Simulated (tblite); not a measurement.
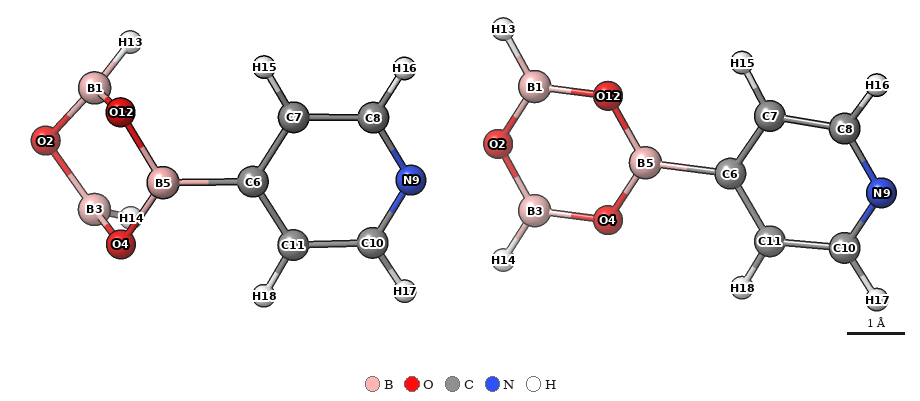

Two geometries of C₅H₆B₃NO₃, drawn at one scale. One is the start of a relaxation, the other its converged end. Style: ball-and-stick. Shown from a free direction.

These are results of tblite 0.8.0, GFN2-xTB geometry optimisation, gas phase, not measurements. 

Which one is relaxed?

Answer. The right one is the relaxed one. The energy falls by 337.6 kJ/mol in 69 geometry steps. The largest moves after the best rigid fit, 1.76 Å, are those of H13 and H14. Largest moves by element: H 1.76 Å, O 1.07 Å, B 1.01 Å, N 0.63 Å, C 0.48 Å. Among the contacts that change: O2–B3 1.486 → 1.360 Å, B1–O2 1.480 → 1.360 Å, B1–O12 1.469 → 1.358 Å, B5–O12 1.474 → 1.369 Å. Among the angles between lasting bonds that change: B1–O2–B3 102.1° → 120.2°, B1–O12–B5 102.7° → 120.5°, B3–O4–B5 103.5° → 120.5°. Groups turn about B1–O12 by about 70°, B3–O4 by about 70°, O2–B3 by about 70°. Cost: 0.48 s on 1 thread of Arm Neoverse V2 (shared host).
